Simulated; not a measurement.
# Band structure of 2H-TiI₂ monolayer

2H-TiI₂ monolayer; a = 3.715 Å in the plane. These bands were taken from a PBE calculation by the program (a plane-wave cutoff of 420 eV and 12 × 12 × 1 k-points). Zero is the top of the valence band.

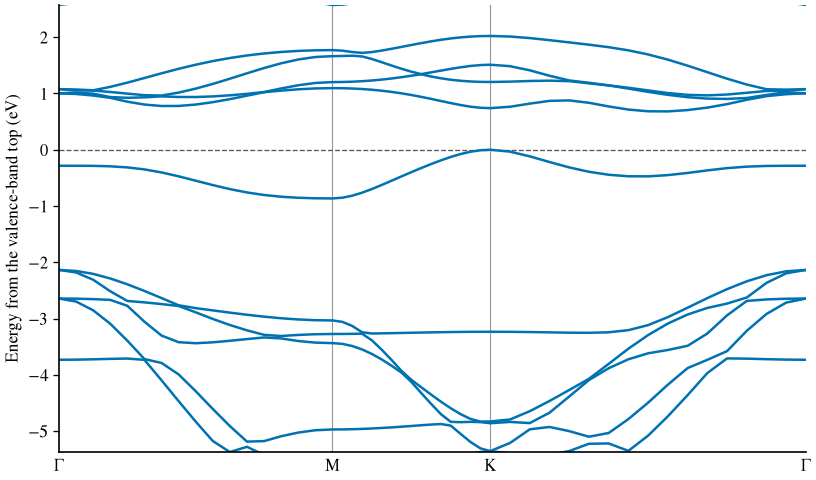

## Questions

1. Where on the path does the valence band peak?
2. Where does the lowest empty state lie?
3. Is the gap on this path direct, and how large is it?

## Answers

1. At K.
2. Between Γ and K (about 44 % of the way from Γ).
3. Indirect, 0.68 eV; the smallest vertical gap is 0.74 eV.

Spin–orbit coupling is left out.

The run (SCF, bands and DOS, PBE-D4, TiI2, 3 atoms, k-mesh 12×12×1, cutoff 420 eV) took 48 s on 2 threads of Arm Neoverse N1, shared host.
